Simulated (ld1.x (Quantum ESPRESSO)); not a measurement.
# Pseudopotential generation for rhodium: PAW, PBE

Aim: build the potential from the settings below, then test how well it stands in for the atom: other configurations, scattering, ghost states and the plane-wave cutoff that it needs.

Program: ld1.x (Quantum ESPRESSO) 7.5. Reference atom: PBE, scalar-relativistic, spherical and spin-unpolarised. All values are calculated.

### Step 1. Settings

The settings as typed:

```
element                 : rhodium (Rh, Z = 45)
type                    : PAW
frozen core             : [Kr]
valence charge          : 9
reference configuration : 4d8 5s0 5p0 (charge +1)
partial waves           : 5s (bound, empty): rcut 1.95, rcutus 2.15 bohr; 5s channel at -0.45 Ry: rcut 1.95, rcutus 2.15 bohr; 5p (bound, empty): rcut 3.35, rcutus 3.90 bohr; 5p channel at -0.1 Ry: rcut 3.35, rcutus 3.90 bohr; 4d (bound): rcut 1.70, rcutus 2.25 bohr; 4d channel at 2.05 Ry: rcut 1.70, rcutus 2.25 bohr
local potential         : all-electron potential smoothed inside 1.70 bohr (lloc = -1)
core correction         : Bessel-smoothed model core inside 1.30 bohr
augmentation charge     : BG, radius 1.50 bohr
```

### Step 2. Generation

File Rh.in:

```
 &input
   title='Rh', zed=45., rel=1, dft='PBE', iswitch=3,
   config='[Kr] 4d8 5s0 5p0',
   nld=3, rlderiv=4.25, eminld=-3.0, emaxld=5.0, deld=0.02
 /
 &inputp
   pseudotype=3, lpaw=.true., tm=.true., lloc=-1, rcloc=1.70,
   nlcc=.true., new_core_ps=.true., rcore=1.30,
   which_augfun='BG', rmatch_augfun=1.50,
   file_pseudopw='Rh.UPF', file_wfcaegen='ae.wfc', file_wfcncgen='nc.wfc', file_beta='beta', file_chi='chi', file_wfcusgen='us.wfc'
 /
6
5S  1  0   0.00   0.00  1.95  2.15  0.0
5S  1  0   0.00  -0.45  1.95  2.15  0.0
5P  2  1   0.00   0.00  3.35  3.90  0.0
5P  2  1   0.00  -0.10  3.35  3.90  0.0
4D  3  2   8.00   0.00  1.70  2.25  0.0
4D  3  2   0.00   2.05  1.70  2.25  0.0
 &test
   configts(1)='4d8 5s0 5p0'
 /
```

The run is started by

```bash
$ ld1.x < Rh.in > Rh.out
```

The output, Rh.out (without the banner and most projector matrices):

```text
     Program LD1 v.7.5
     --------------------------- All-electron run ----------------------------

     Rh
     scalar relativistic calculation

     atomic number is 45.00
     dft =PBE   lsd =0 sic =0 latt =0  beta=0.20 tr2=1.0E-14
     Exchange-correlation= PBE
                           (   1   4   3   4   0   0   0)
     mesh =1233 r(mesh) =  98.82371 a.u. xmin = -7.00 dx = 0.01250
     1 Ry =  13.60569312 eV, c = 137.03599908

     n l     nl                  e(Ry)          e(Ha)          e(eV)
     1 0     1S 1( 2.00)     -1693.8927      -846.9463    -23046.5838
     2 0     2S 1( 2.00)      -246.0461      -123.0231     -3347.6280
     2 1     2P 1( 6.00)      -220.5606      -110.2803     -3000.8800
     3 0     3S 1( 2.00)       -44.4260       -22.2130      -604.4467
     3 1     3P 1( 6.00)       -36.0473       -18.0237      -490.4490
     4 0     4S 1( 2.00)        -6.6285        -3.3142       -90.1851
     4 1     4P 1( 6.00)        -4.2736        -2.1368       -58.1451
     3 2     3D 1(10.00)       -22.6516       -11.3258      -308.1902
     4 2     4D 1( 8.00)        -0.9983        -0.4992       -13.5832
     5 0     5S 1( 0.00)        -0.7923        -0.3962       -10.7802
     5 1     5P 1( 0.00)        -0.4552        -0.2276        -6.1936

     final scf error:  4.3E-15 reached in  28 iterations

     Etot =   -9567.688836 Ry,   -4783.844418 Ha, -130175.038198 eV

     Ekin =    9908.916987 Ry,    4954.458494 Ha,  134817.683710 eV
     Encl =  -23069.935243 Ry,  -11534.967622 Ha, -313882.459286 eV
     Eh   =    3870.017954 Ry,    1935.008977 Ha,   52654.276662 eV
     Exc  =    -276.688534 Ry,    -138.344267 Ha,   -3764.539285 eV

     normalization and overlap integrals

     s(1S/1S) =  1.000000  <r> =   0.0326  <r2> =    0.0014  r(max) =   0.0211
     s(2S/2S) =  1.000000  <r> =   0.1419  <r2> =    0.0237  r(max) =   0.1201
     s(2P/2P) =  1.000000  <r> =   0.1237  <r2> =    0.0187  r(max) =   0.0959
     s(3S/3S) =  1.000000  <r> =   0.3907  <r2> =    0.1746  r(max) =   0.3520
     s(3P/3P) =  1.000000  <r> =   0.3905  <r2> =    0.1772  r(max) =   0.3433
     s(4S/4S) =  1.000000  <r> =   0.9810  <r2> =    1.0911  r(max) =   0.8766
     s(4P/4P) =  1.000000  <r> =   1.0827  <r2> =    1.3449  r(max) =   0.9449
     s(3D/3D) =  1.000000  <r> =   0.3704  <r2> =    0.1640  r(max) =   0.2918
     s(4D/4D) =  1.000000  <r> =   1.5452  <r2> =    2.9278  r(max) =   1.1398
     s(5S/5S) =  1.000000  <r> =   2.9743  <r2> =   10.0641  r(max) =   2.5051
     s(5P/5P) =  1.000000  <r> =   3.8596  <r2> =   17.0375  r(max) =   3.2166

     ------------------------ End of All-electron run ------------------------

     --------------------- Generating PAW atomic setup --------------------

      Generating local potential from pseudized AE potential:
      Matching radius rcloc =   1.7000

      Local pseudo, rcloc= 1.679 Estimated cut-off energy=     8.69 Ry

      Computing core charge for nlcc:

       r > 1.31 : true rho core
      Core charge pseudized with two Bessel functions
      Integrated core pseudo-charge :  12.15
      Wfc-us  5S rcutus= 2.156  Estimated cut-off energy=    25.92 Ry
      Wfc-us  5S rcutus= 2.156  Estimated cut-off energy=     9.31 Ry
      Wfc-us  5P rcutus= 3.929  Estimated cut-off energy=     5.03 Ry
      Wfc-us  5P rcutus= 3.929  Estimated cut-off energy=     6.18 Ry
      Wfc-us  4D rcutus= 2.267  Estimated cut-off energy=    22.96 Ry
      Wfc-us  4D rcutus= 2.267  Estimated cut-off energy=    20.21 Ry

     Required augmentation: BG   radius:    1.500000
     Message from routine us2paw:
     WARNING: using Bloechl style augmentation functions is not a good idea, as analytical overlap are not implemented in pwscf: use BESSEL or GAUSS instead.
     Message from routine us2paw:
     WARNING: using Bloechl style augmentation functions is not a good idea, as analytical overlap are not implemented in pwscf: use BESSEL or GAUSS instead.
     Message from routine us2paw:
     WARNING: using Bloechl style augmentation functions is not a good idea, as analytical overlap are not implemented in pwscf: use BESSEL or GAUSS instead.
     Message from routine us2paw:
     WARNING: using Bloechl style augmentation functions is not a good idea, as analytical overlap are not implemented in pwscf: use BESSEL or GAUSS instead.
     [... 1 repeated line left out ...]
     WARNING: using Bloechl style augmentation functions is not a good idea, as analytical overlap are not implemented in pwscf: use BESSEL or GAUSS instead.
     [... 1 repeated line left out ...]
     WARNING: using Bloechl style augmentation functions is not a good idea, as analytical overlap are not implemented in pwscf: use BESSEL or GAUSS instead.
     [... 1 repeated line left out ...]
     WARNING: using Bloechl style augmentation functions is not a good idea, as analytical overlap are not implemented in pwscf: use BESSEL or GAUSS instead.
     [... 1 repeated line left out ...]
     WARNING: using Bloechl style augmentation functions is not a good idea, as analytical overlap are not implemented in pwscf: use BESSEL or GAUSS instead.
     [... 1 repeated line left out ...]
     WARNING: using Bloechl style augmentation functions is not a good idea, as analytical overlap are not implemented in pwscf: use BESSEL or GAUSS instead.
     [... 1 repeated line left out ...]
     WARNING: using Bloechl style augmentation functions is not a good idea, as analytical overlap are not implemented in pwscf: use BESSEL or GAUSS instead.
     [... 1 repeated line left out ...]
     WARNING: using Bloechl style augmentation functions is not a good idea, as analytical overlap are not implemented in pwscf: use BESSEL or GAUSS instead.
     [... 1 repeated line left out ...]
     WARNING: using Bloechl style augmentation functions is not a good idea, as analytical overlap are not implemented in pwscf: use BESSEL or GAUSS instead.
     [... 1 repeated line left out ...]
     WARNING: using Bloechl style augmentation functions is not a good idea, as analytical overlap are not implemented in pwscf: use BESSEL or GAUSS instead.
     [... 1 repeated line left out ...]
     WARNING: using Bloechl style augmentation functions is not a good idea, as analytical overlap are not implemented in pwscf: use BESSEL or GAUSS instead.
     [... 1 repeated line left out ...]
     WARNING: using Bloechl style augmentation functions is not a good idea, as analytical overlap are not implemented in pwscf: use BESSEL or GAUSS instead.
     [... 1 repeated line left out ...]
     WARNING: using Bloechl style augmentation functions is not a good idea, as analytical overlap are not implemented in pwscf: use BESSEL or GAUSS instead.
     [... 1 repeated line left out ...]
     WARNING: using Bloechl style augmentation functions is not a good idea, as analytical overlap are not implemented in pwscf: use BESSEL or GAUSS instead.
     [... 1 repeated line left out ...]
     WARNING: using Bloechl style augmentation functions is not a good idea, as analytical overlap are not implemented in pwscf: use BESSEL or GAUSS instead.
     [... 1 repeated line left out ...]
     WARNING: using Bloechl style augmentation functions is not a good idea, as analytical overlap are not implemented in pwscf: use BESSEL or GAUSS instead.
     [... 1 repeated line left out ...]
     WARNING: using Bloechl style augmentation functions is not a good idea, as analytical overlap are not implemented in pwscf: use BESSEL or GAUSS instead.
     [... 1 repeated line left out ...]
     WARNING: using Bloechl style augmentation functions is not a good idea, as analytical overlap are not implemented in pwscf: use BESSEL or GAUSS instead.
     [... 1 repeated line left out ...]
     WARNING: using Bloechl style augmentation functions is not a good idea, as analytical overlap are not implemented in pwscf: use BESSEL or GAUSS instead.
     [... 1 repeated line left out ...]
     WARNING: using Bloechl style augmentation functions is not a good idea, as analytical overlap are not implemented in pwscf: use BESSEL or GAUSS instead.
     [... 1 repeated line left out ...]
     WARNING: using Bloechl style augmentation functions is not a good idea, as analytical overlap are not implemented in pwscf: use BESSEL or GAUSS instead.
     [... 1 repeated line left out ...]
     WARNING: using Bloechl style augmentation functions is not a good idea, as analytical overlap are not implemented in pwscf: use BESSEL or GAUSS instead.
     [... 1 repeated line left out ...]
     WARNING: using Bloechl style augmentation functions is not a good idea, as analytical overlap are not implemented in pwscf: use BESSEL or GAUSS instead.
     [... 1 repeated line left out ...]
     WARNING: using Bloechl style augmentation functions is not a good idea, as analytical overlap are not implemented in pwscf: use BESSEL or GAUSS instead.
     Gaussians generated with zeta:    14.062500

     Estimated PAW energy = -308.202729 Ryd

     The PAW screened D coefficients
     4.97955    -0.76291     0.00000     0.00000     0.00000     0.00000
    -0.76291     0.45283     0.00000     0.00000     0.00000     0.00000
     0.00000     0.00000     0.43294     0.35937     0.00000     0.00000
     0.00000     0.00000     0.35937     0.30119     0.00000     0.00000
     0.00000     0.00000     0.00000     0.00000    -0.80475    -0.14473
     0.00000     0.00000     0.00000     0.00000    -0.14473     0.38943

     The PAW descreened D coefficients (US)
    -8.72685     1.79977     0.00000     0.00000     0.00000     0.00000
     1.79977     0.60257     0.00000     0.00000     0.00000     0.00000
     0.00000     0.00000    -2.27224    -1.78395     0.00000     0.00000
     0.00000     0.00000    -1.78395    -1.41495     0.00000     0.00000
     0.00000     0.00000     0.00000     0.00000     9.20657     6.85950
     0.00000     0.00000     0.00000     0.00000     6.85950     3.94061

     ------------------- End of pseudopotential generation -------------------

     [... the all-electron block is printed once more ...]


     Computing logarithmic derivative in   4.26144

       Warning: n=1, l=0 expected 0 nodes, found 1
       Setting wfc to zero for this iteration
       (This warning will only be printed once per wavefunction)

       Zero norm: self consistency problem; state:  2 (l=  0, j=0.0)
     Computing logarithmic derivative in   4.26144
     Computing the partial wave expansion
     R is outside the sphere for l=    0 j= 0.00
     R is outside the sphere for l=    0 j= 0.00
     R is outside the sphere for l=    1 j= 0.00
     R is outside the sphere for l=    1 j= 0.00
     R is outside the sphere for l=    2 j= 0.00
     R is outside the sphere for l=    2 j= 0.00

     ---------------------- Testing the pseudopotential ----------------------

     Rh
     scalar relativistic calculation

     atomic number is 45.00   valence charge is  9.00
     dft = SLA  PW   PBX  PBC   lsd =0 sic =0 latt =0  beta=0.20 tr2=1.0E-14
     mesh =1233 r(mesh) =  98.82371 xmin = -7.00 dx = 0.01250

     n l     nl             e AE (Ry)        e PS (Ry)    De AE-PS (Ry)
     3 2     4D   1( 8.00)       -0.99835       -0.99835        0.00000
     1 0     5S   1( 0.00)       -0.79233       -0.79233        0.00000
     2 1     5P   1( 0.00)       -0.45522       -0.45522        0.00000

     eps = 1.2E-17  iter =  4

     Etot =   -9567.688836 Ry,   -4783.844418 Ha, -130175.038198 eV
     Etotps =  -308.202734 Ry,    -154.101367 Ha,   -4193.311821 eV

     Ekin =     100.481250 Ry,      50.240625 Ha,    1367.117047 eV
     Encl =    -169.874191 Ry,     -84.937096 Ha,   -2311.256117 eV
     Ehrt =      37.878737 Ry,      18.939368 Ha,     515.366465 eV
     Ecxc =    -276.688529 Ry,    -138.344265 Ha,   -3764.539217 eV
     (Ecc =     -21.304479 Ry,     -10.652240 Ha,    -289.862208 eV)

     ---------------------- End of pseudopotential test ----------------------
```

Wall time 6 s (1 thread of Intel Xeon Platinum 8259CL at 2.50GHz, shared host). This counts the later configuration tests of the new file too.

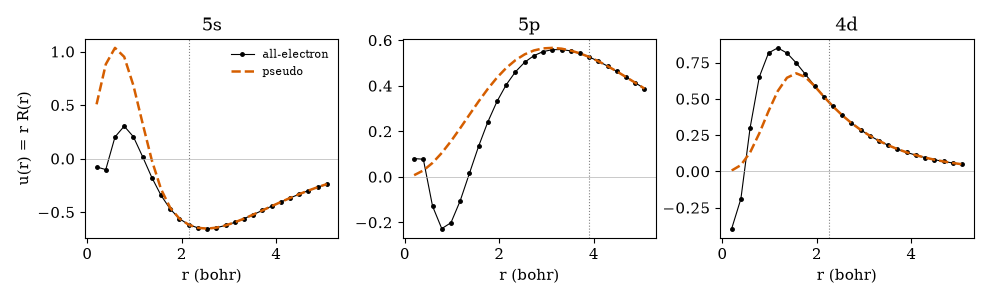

All-electron and pseudo partial waves (5s, 5p, 4d), with the matching radii dotted. The curves join 26 sampled radii, too few to resolve the innermost nodes.

(Continued in part 2 of 2.)
